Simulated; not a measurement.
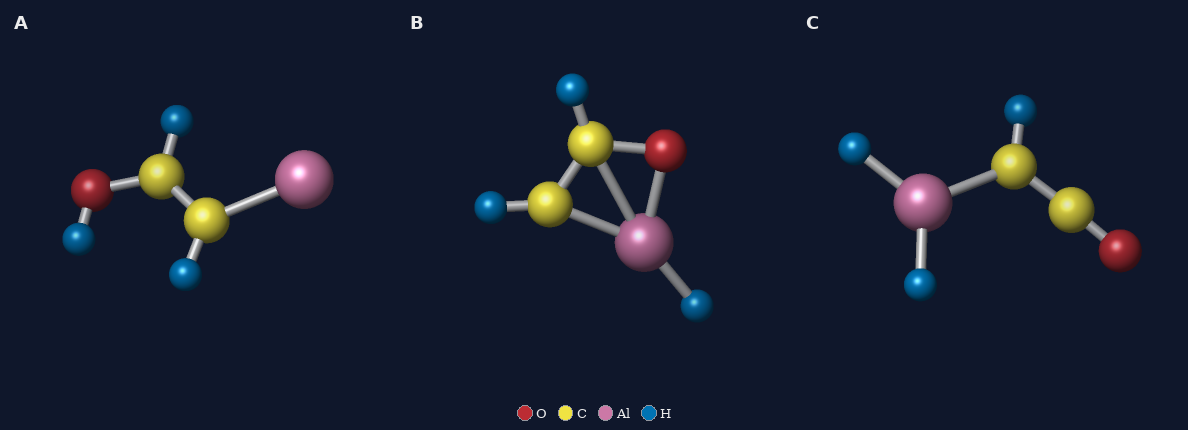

3 stationary structures of one formula. Geometries: PBE0-D4/def2-TZVP. Electronic energies: RHF-CCSD(T) (frozen core)/def2-TZVPP, without zero-point energy. No frequency run is at hand to confirm each as a minimum. Each is one conformer, not always the lowest.

### Which structure is the most stable?

B is lowest (Cs); C lies 31.9 kJ/mol above it (Cs), A lies 92.2 kJ/mol above it (Cs).

Time and hardware: 3 timed runs behind this (CCSD(T)/def2-TZVPP; inputs of 7 atoms) took 29 to 31 s of wall time each, on 2 threads of Arm Neoverse V2. The hosts were shared, so the times are rough. The program was a development build.
